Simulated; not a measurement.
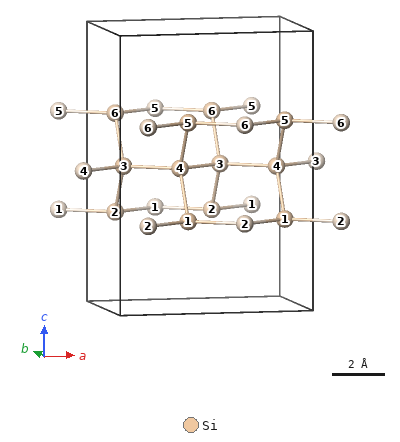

Figure 1. The input geometry (ball-and-stick view of the 2 × 1 repeat of the cell, with the vacuum cut short, seen slightly off an axis; neighbours outside the cell are drawn fainter; atoms are numbered from 1 in the order of the input). Near neighbours in the crystal (not all of them lie inside the picture): Si has 3 Si at 2.34 Å; Si has 4 Si at 2.34 Å.

## Geometry relaxation of Si (part 1 of 2)

System: Si (slab, 6 atoms in the cell).
Method: DFT, LDA, plane waves, PAW.

The run did not end well. Figures and captions count atoms from 1; the log counts them from 0 in places.

## The input
```yaml
crystal:
  lattice:
    - [3.8197434381, 0.0, 0.0]
    - [0.0, 5.401932975, 0.0]
    - [0.0, 0.0, 19.8197]
  atoms:
    - { symbol: Si, position: [0.75, 0.125, 0.403637708] }
    - { symbol: Si, position: [0.25, 0.875, 0.403637708] }
    - { symbol: Si, position: [0.25, 0.625, 0.5] }
    - { symbol: Si, position: [0.75, 0.375, 0.5] }
    - { symbol: Si, position: [0.75, 0.125, 0.596362292] }
    - { symbol: Si, position: [0.25, 0.875, 0.596362292] }
  symmetry: { detect: false }
kpoints:
  mp_grid: { grid: [7, 5, 1] }
scf:
  occupations: { method: fermi_dirac, width: 0.02 }
hamiltonian:
  xc: lda
  pseudopotentials: { kind: paw, source: dft }
output:
  forces: true
  stress: true
  eigenvalues: true
  write_density: true
  write_potential: true
  elf: true
  volumetric_format: npy
relax:
  f_tol: 0.01
  max_steps: 40
efield:
  axis: 3
  amplitude: 0
  dipole_correction: true
```

Run as:
```bash
dft run input.yaml --threads 2 --pin off --max-ram 4096MiB --backend cpu --events-out ev --progress --plain --runs-dir out
```

## What the program printed
```
Warning: output.stress: scf.convergence.dr2_threshold = 1e-7 eV (the SCF's general default) is looser than the 6e-10 eV advised for a printed stress (1e-10 eV for each atom of the cell: 6). What an SCF threshold leaves in a stress goes as its square root, and in the free energy as the threshold itself, and one threshold admits the most on a small cell: of the crystals measured, under no hybrid functional and no lock of the moments, on runs that ended without the residual-converged pass, on stresses that held no estimate of that error, the worst erred by over 100 MPa in a component at 1e-7 eV an atom and by under 5 at 1e-10. Every solve of this run answers to scf.convergence.dr2_threshold, and the tensor of one is reported: a single SCF on the reported geometry and on this run's grids (its basis.xc_grid and basis.ecutrho_ratio typed), with scf.convergence.dr2_threshold at 6e-10 eV or tighter, prints it and tightens no other solve. Else set scf.convergence.dr2_threshold to 6e-10 eV or tighter. The threshold is an SCF's pass mark: one that does not reach it within its budget of iterations ends unconverged, or closes short of it on a stop that the run arms, and scf.convergence.dr2_threshold's page says what that costs each kind of run
the start keeps a symmetry that the run doesn't impose, so 6 atoms are moved at random by 1.00e-2 Å, to let the relaxation leave a saddle point. relax.escape_saddle: false keeps them in place
Engine: dft, aarch64-unknown-linux-gnu
Pseudopotentials: kind: paw
Pseudopotential: Si, paw, valence charge 4, recommended cutoff 460 eV (normal), Si.paw
Functional definition: SPW92
  exchange = slater_x
  correlation = pw_c
Crystal: 6 atoms, lattice volume = 408.960 Å³
Basis set: ecut = 460 eV, 9179 PW (Γ)
Bands: 18, of which v1, the nominal top of the filled ones, is band 12 counted from 1 (11 counted from 0)
Symmetry: 1 space group operations
k-points: 18 of 35 (time reversal used)
Non-local potential: Si, projectors of the file, l = 0: 2, l = 1: 3, l = 2: 1
PAW form: soft (Blöchl's): semilocal exchange-correlation on the pseudo side does not see the compensation charge
PAW frozen core: Si, regenerated for the run's functional, and the local potential with it (the file was generated under x = pbe(κ = 0.804, μ = 0.2195149727645171), c = pbe(β = 0.06672455060314922))
PAW one-centre angular grid: Si, 110 points (default); XC on 64 Gauss nodes
Initial density: superposition of atomic densities (neutral atoms: chi_scale 0, normalization atom)
Initial wavefunctions: pseudopotential atomic-orbital guess
Functional: x = slater, c = lda
SCF iter   1: F=—  HF=-3647.942865 eV  |F-HF|=—  |Δ(HF+E_count)|=         —  Δρ=2.29e-2  dr2=3.79e0  ethr=3.10e-3  p=-0.000 e·Å  D=-3.42e-10 V/Å  ΔV_dip=0.00 eV  dr2_dipole=2.60e-8  V_vac-E_F(+/−)=6.40/6.40 eV  ⟨swp⟩=12.7  Hψ=3014  notcnv=0
efield: sawtooth ramp at fractional position 0.9501 (placed from the atoms, in the widest stretch of the axis that holds none; the zero of the levels goes with the place), width 0.1000; the density the first Hamiltonian is built on has a dipole p = -0.000 e·Å; the dipole correction subtracts the counter field D = -3.42e-10 V/Å, which shifts the + side's vacuum level by +0.00 eV against the − side's; the planar-averaged density in the ramp window peaks in size at 7.5e-9 e/Å³
preconditioner: auto → LDOS  [metal: Δε(μ)=0.029 eV  Ē_g=7.170 eV  σ=0.020 eV  W_gap=0.33  n_scr=30 (ndim 8)  ℏωp=9.0 eV  f_vac=0.563  D(μ)=6.71/eV (n_scr^D=34)  β→1.0]
SCF iter   2: F=—  HF=-3646.983067 eV  |F-HF|=—  |Δ(HF+E_count)|=   9.60e-1  Δρ=7.97e-3  dr2=3.77e-1  ethr=3.10e-3  p=0.002 e·Å  D=8.13e-4 V/Å  ΔV_dip=-0.02 eV  dr2_dipole=1.97e-4  V_vac-E_F(+/−)=5.51/5.53 eV  ⟨swp⟩=3.8  Hψ=918  notcnv=0  defer=18
SCF iter   3: F=—  HF=-3646.907451 eV  |F-HF|=—  |Δ(HF+E_count)|=   7.56e-2  Δρ=2.15e-3  dr2=6.76e-2  ethr=1.57e-3  p=0.001 e·Å  D=2.29e-4 V/Å  ΔV_dip=-0.00 eV  dr2_dipole=1.50e-6  V_vac-E_F(+/−)=5.35/5.35 eV  ⟨swp⟩=3.0  Hψ=611  notcnv=0  defer=18
SCF iter   4: F=—  HF=-3646.891172 eV  |F-HF|=—  |Δ(HF+E_count)|=   1.63e-2  Δρ=7.30e-4  dr2=1.08e-2  ethr=2.82e-4  p=0.000 e·Å  D=1.89e-4 V/Å  ΔV_dip=-0.00 eV  dr2_dipole=1.12e-6  V_vac-E_F(+/−)=5.19/5.19 eV  ⟨swp⟩=3.4  Hψ=741  notcnv=0  defer=18
SCF iter   5: F=—  HF=-3646.888485 eV  |F-HF|=—  |Δ(HF+E_count)|=   2.69e-3  Δρ=2.65e-4  dr2=9.39e-4  ethr=4.51e-5  p=0.000 e·Å  D=4.20e-5 V/Å  ΔV_dip=-0.00 eV  dr2_dipole=1.02e-7  V_vac-E_F(+/−)=5.06/5.06 eV  ⟨swp⟩=2.9  Hψ=556  notcnv=0  defer=18
SCF iter   6: F=—  HF=-3646.888344 eV  |F-HF|=—  |Δ(HF+E_count)|=   1.40e-4  Δρ=5.80e-5  dr2=2.45e-5  ethr=3.91e-6  p=-0.000 e·Å  D=-4.06e-6 V/Å  ΔV_dip=0.00 eV  dr2_dipole=6.21e-10  V_vac-E_F(+/−)=5.02/5.02 eV  ⟨swp⟩=2.4  Hψ=511  notcnv=0  defer=18
iter 7 did not close the SCF: its close was put off until two iterations running show no level that it waits for move by more than its bar (scf_convergence_deferred on its scf_iter line)
SCF iter   7: F=-3646.888348 eV  HF=-3646.888349 eV  |F-HF|=1.04e-6  |Δ(HF+E_count)|=   5.27e-6  Δρ=1.17e-5  dr2=2.35e-6  ethr=1.04e-8  p=-0.000 e·Å  D=-3.70e-5 V/Å  ΔV_dip=0.00 eV  dr2_dipole=1.80e-9  V_vac-E_F(+/−)=5.01/5.01 eV  ⟨swp⟩=28.1  Hψ=4559  notcnv=0
SCF iter   8: F=-3646.888350 eV  HF=-3646.888350 eV  |F-HF|=8.64e-9  |Δ(HF+E_count)|=   3.07e-7  Δρ=3.00e-6  dr2=9.79e-8  ethr=9.81e-9  p=-0.000 e·Å  D=-4.55e-5 V/Å  ΔV_dip=0.00 eV  dr2_dipole=4.44e-12  V_vac-E_F(+/−)=5.01/5.01 eV  ⟨swp⟩=12.4  Hψ=3051  notcnv=0
SCF 1 converged in 8 iterations: F = -3646.888350 eV  dr2 = 9.79e-8
  greatest PAW one-centre occupation: 0.561 electrons in one spin orbital (limit 2), on the Si atom at site 5 (counted from 0), in its partial waves of l = 0
relax step   1: F+E_penalty+E_count = -3646.88834977 eV  Δ(F+E_penalty+E_count) = +0.000e0 eV  max|allowed force component| = 5.767e-1 eV/Å  Δτ_max = 0.0000 Å  (8 SCF iters, dr2 threshold 2.50e-6 eV, accepted)
Initial density: handed on by an earlier stage of this run
Initial wavefunctions: those handed on with the density
iter 1 solved again at ethr=7.51e-5 eV; its pass at ethr=3.10e-3 eV (dr2=1.80e-2 eV) is discarded
SCF iter   1: F=—  HF=-3646.956090 eV  |F-HF|=—  |Δ(HF+E_count)|=         —  Δρ=1.59e-3  dr2=1.94e-2  ethr=7.51e-5  p=-0.000 e·Å  D=-4.55e-5 V/Å  ΔV_dip=0.00 eV  dr2_dipole=4.34e-6  V_vac-E_F(+/−)=5.04/5.04 eV  ⟨swp⟩=2.4  Hψ=1687  notcnv=0  defer=18
efield: sawtooth ramp at fractional position 0.9501 (handed on by an earlier solve), width 0.1000; the density the first Hamiltonian is built on has a dipole p = -0.000 e·Å; the dipole correction subtracts the counter field D = -4.55e-5 V/Å, which shifts the + side's vacuum level by +0.00 eV against the − side's; the planar-averaged density in the ramp window peaks in size at 2.0e-7 e/Å³
preconditioner: auto → LDOS  [metal: Δε(μ)=0.008 eV  Ē_g=7.013 eV  σ=0.020 eV  W_gap=0.10  n_scr=30 (ndim 8)  ℏωp=9.0 eV  f_vac=0.583  D(μ)=6.43/eV (n_scr^D=30)  β→1.0]
SCF iter   2: F=—  HF=-3646.951940 eV  |F-HF|=—  |Δ(HF+E_count)|=   4.15e-3  Δρ=6.74e-4  dr2=3.11e-3  ethr=7.51e-5  p=-0.000 e·Å  D=-4.04e-5 V/Å  ΔV_dip=0.00 eV  dr2_dipole=1.74e-6  V_vac-E_F(+/−)=5.03/5.03 eV  ⟨swp⟩=2.9  Hψ=602  notcnv=0  defer=18
SCF iter   3: F=—  HF=-3646.951440 eV  |F-HF|=—  |Δ(HF+E_count)|=   5.01e-4  Δρ=1.35e-4  dr2=2.01e-4  ethr=1.29e-5  p=-0.000 e·Å  D=-3.15e-6 V/Å  ΔV_dip=0.00 eV  dr2_dipole=1.00e-7  V_vac-E_F(+/−)=5.03/5.03 eV  ⟨swp⟩=2.0  Hψ=528  notcnv=0  defer=18
SCF iter   4: F=-3646.951416 eV  HF=-3646.951424 eV  |F-HF|=8.66e-6  |Δ(HF+E_count)|=   1.53e-5  Δρ=3.52e-5  dr2=1.46e-5  ethr=8.66e-8  p=0.000 e·Å  D=6.13e-8 V/Å  ΔV_dip=-0.00 eV  dr2_dipole=5.60e-8  V_vac-E_F(+/−)=5.03/5.03 eV  ⟨swp⟩=25.4  Hψ=4271  notcnv=0
SCF 2 converged in 4 iterations: F = -3646.951416 eV  dr2 = 1.46e-5
[... from here on the iterations of each SCF are left out, up to the last one ...]
relax step   2: F+E_penalty+E_count = -3646.95141573 eV  Δ(F+E_penalty+E_count) = -6.307e-2 eV  max|allowed force component| = 1.453e-1 eV/Å  Δτ_max = 0.0555 Å  (4 SCF iters, dr2 threshold 2.08e-5 eV, accepted)
efield: sawtooth ramp at fractional position 0.9501 (handed on by an earlier solve), width 0.1000; the density the first Hamiltonian is built on has a dipole p = 0.000 e·Å; the dipole correction subtracts the counter field D = 6.12e-8 V/Å, which shifts the + side's vacuum level by -0.00 eV against the − side's; the planar-averaged density in the ramp window peaks in size at 2.1e-7 e/Å³
preconditioner: auto → LDOS  [insulator: Δε(μ)=0.066 eV  Ē_g=7.045 eV  σ=0.020 eV  W_gap=0.57  n_scr=30 (ndim 8)  ℏωp=9.0 eV  f_vac=0.585  D(μ)=4.61/eV (n_scr^D=18)  ε∞_Penn≈2.6  β→1.0]
SCF 3 converged in 6 iterations: F = -3646.967228 eV  dr2 = 2.38e-7
relax step   3: F+E_penalty+E_count = -3646.96722800 eV  Δ(F+E_penalty+E_count) = -1.581e-2 eV  max|allowed force component| = 1.289e-1 eV/Å  Δτ_max = 0.0603 Å  (6 SCF iters, dr2 threshold 1.32e-6 eV, accepted)
efield: sawtooth ramp at fractional position 0.9501 (handed on by an earlier solve), width 0.1000; the density the first Hamiltonian is built on has a dipole p = 0.000 e·Å; the dipole correction subtracts the counter field D = 1.18e-5 V/Å, which shifts the + side's vacuum level by -0.00 eV against the − side's; the planar-averaged density in the ramp window peaks in size at 1.9e-7 e/Å³
preconditioner: auto → LDOS  [insulator: Δε(μ)=0.061 eV  Ē_g=7.082 eV  σ=0.020 eV  W_gap=0.61  n_scr=30 (ndim 8)  ℏωp=9.0 eV  f_vac=0.587  D(μ)=2.65/eV (n_scr^D=6)  ε∞_Penn≈2.6  β→1.0]
SCF 4 converged in 7 iterations: F = -3647.020671 eV  dr2 = 2.13e-8
relax step   4: F+E_penalty+E_count = -3647.02067105 eV  Δ(F+E_penalty+E_count) = -5.344e-2 eV  max|allowed force component| = 2.451e-1 eV/Å  Δτ_max = 0.1008 Å  (7 SCF iters, dr2 threshold 1.05e-6 eV, accepted)
efield: sawtooth ramp at fractional position 0.9501 (handed on by an earlier solve), width 0.1000; the density the first Hamiltonian is built on has a dipole p = -0.000 e·Å; the dipole correction subtracts the counter field D = -1.32e-5 V/Å, which shifts the + side's vacuum level by +0.00 eV against the − side's; the planar-averaged density in the ramp window peaks in size at 1.6e-7 e/Å³
preconditioner: auto → LDOS  [metal: Δε(μ)=0.017 eV  Ē_g=7.098 eV  σ=0.020 eV  W_gap=0.20  n_scr=30 (ndim 8)  ℏωp=9.0 eV  f_vac=0.589  D(μ)=13.17/eV (n_scr^D=108)  β→1.0]
SCF 5 converged in 6 iterations: F = -3647.184878 eV  dr2 = 5.14e-6
relax step   5: F+E_penalty+E_count = -3647.18487846 eV  Δ(F+E_penalty+E_count) = -1.642e-1 eV  max|allowed force component| = 3.013e-1 eV/Å  Δτ_max = 0.1951 Å  (6 SCF iters, dr2 threshold 4.73e-5 eV, accepted)
efield: sawtooth ramp at fractional position 0.9501 (handed on by an earlier solve), width 0.1000; the density the first Hamiltonian is built on has a dipole p = -0.000 e·Å; the dipole correction subtracts the counter field D = -1.97e-4 V/Å, which shifts the + side's vacuum level by +0.00 eV against the − side's; the planar-averaged density in the ramp window peaks in size at 1.4e-7 e/Å³
preconditioner: auto → LDOS  [metal: Δε(μ)=0.017 eV  Ē_g=7.130 eV  σ=0.020 eV  W_gap=0.20  n_scr=30 (ndim 8)  ℏωp=9.0 eV  f_vac=0.592  D(μ)=13.51/eV (n_scr^D=108)  β→1.0]
SCF 6 converged in 5 iterations: F = -3647.243347 eV  dr2 = 7.39e-6
relax step   6: F+E_penalty+E_count = -3647.24334678 eV  Δ(F+E_penalty+E_count) = -5.847e-2 eV  max|allowed force component| = 2.824e-1 eV/Å  Δτ_max = 0.0845 Å  (5 SCF iters, dr2 threshold 9.08e-5 eV, accepted)
efield: sawtooth ramp at fractional position 0.9501 (handed on by an earlier solve), width 0.1000; the density the first Hamiltonian is built on has a dipole p = -0.000 e·Å; the dipole correction subtracts the counter field D = -1.99e-4 V/Å, which shifts the + side's vacuum level by +0.00 eV against the − side's; the planar-averaged density in the ramp window peaks in size at 3.0e-7 e/Å³
preconditioner: auto → LDOS  [insulator: Δε(μ)=0.172 eV  Ē_g=7.128 eV  σ=0.020 eV  W_gap=0.53  n_scr=30 (ndim 8)  ℏωp=9.0 eV  f_vac=0.592  D(μ)=6.28/eV (n_scr^D=26)  ε∞_Penn≈2.6  β→1.0]
SCF 7 converged in 7 iterations: F = -3647.324162 eV  dr2 = 5.34e-6
relax step   7: F+E_penalty+E_count = -3647.32416229 eV  Δ(F+E_penalty+E_count) = -8.082e-2 eV  max|allowed force component| = 3.077e-1 eV/Å  Δτ_max = 0.1913 Å  (7 SCF iters, dr2 threshold 7.01e-5 eV, accepted)
efield: sawtooth ramp at fractional position 0.9501 (handed on by an earlier solve), width 0.1000; the density the first Hamiltonian is built on has a dipole p = -0.000 e·Å; the dipole correction subtracts the counter field D = -1.35e-4 V/Å, which shifts the + side's vacuum level by +0.00 eV against the − side's; the planar-averaged density in the ramp window peaks in size at 1.3e-7 e/Å³
preconditioner: auto → LDOS  [insulator: Δε(μ)=0.115 eV  Ē_g=7.070 eV  σ=0.020 eV  W_gap=0.70  n_scr=30 (ndim 8)  ℏωp=9.0 eV  f_vac=0.589  D(μ)=2.33/eV (n_scr^D=6)  ε∞_Penn≈2.6  β→1.0]
SCF 8 converged in 6 iterations: F = -3647.328879 eV  dr2 = 1.61e-5
relax step   8: F+E_penalty+E_count = -3647.32887939 eV  Δ(F+E_penalty+E_count) = -4.717e-3 eV  max|allowed force component| = 2.423e-1 eV/Å  Δτ_max = 0.2000 Å  (6 SCF iters, dr2 threshold 8.32e-5 eV, accepted)
efield: sawtooth ramp at fractional position 0.9501 (handed on by an earlier solve), width 0.1000; the density the first Hamiltonian is built on has a dipole p = -0.006 e·Å; the dipole correction subtracts the counter field D = -2.81e-3 V/Å, which shifts the + side's vacuum level by +0.06 eV against the − side's; the planar-averaged density in the ramp window peaks in size at 1.9e-7 e/Å³
preconditioner: auto → LDOS  [metal: Δε(μ)=0.036 eV  Ē_g=7.082 eV  σ=0.020 eV  W_gap=0.40  n_scr=30 (ndim 8)  ℏωp=9.0 eV  f_vac=0.590  D(μ)=4.11/eV (n_scr^D=18)  β→1.0]
SCF 9 converged in 7 iterations: F = -3647.350508 eV  dr2 = 1.26e-5
relax step   9: F+E_penalty+E_count = -3647.35050766 eV  Δ(F+E_penalty+E_count) = -2.163e-2 eV  max|allowed force component| = 1.625e-1 eV/Å  Δτ_max = 0.2000 Å  (7 SCF iters, dr2 threshold 3.64e-5 eV, accepted)
efield: sawtooth ramp at fractional position 0.9501 (handed on by an earlier solve), width 0.1000; the density the first Hamiltonian is built on has a dipole p = -0.002 e·Å; the dipole correction subtracts the counter field D = -9.74e-4 V/Å, which shifts the + side's vacuum level by +0.02 eV against the − side's; the planar-averaged density in the ramp window peaks in size at 1.4e-7 e/Å³
preconditioner: auto → LDOS  [insulator: Δε(μ)=0.063 eV  Ē_g=7.062 eV  σ=0.020 eV  W_gap=0.60  n_scr=30 (ndim 8)  ℏωp=9.0 eV  f_vac=0.588  D(μ)=3.09/eV (n_scr^D=8)  ε∞_Penn≈2.6  β→1.0]
SCF 10 converged in 6 iterations: F = -3647.354908 eV  dr2 = 2.92e-6
  greatest PAW one-centre occupation: 0.587 electrons in one spin orbital (limit 2), on the Si atom at site 4 (counted from 0), in its partial waves of l = 0
```

Run time: the run behind this (6 atoms in its input) was stopped at its time limit after 2.1 min of wall time on 2 threads of Arm Neoverse V2, with a peak memory of 0.52 GiB. The host was shared with other jobs. The program was a development build.
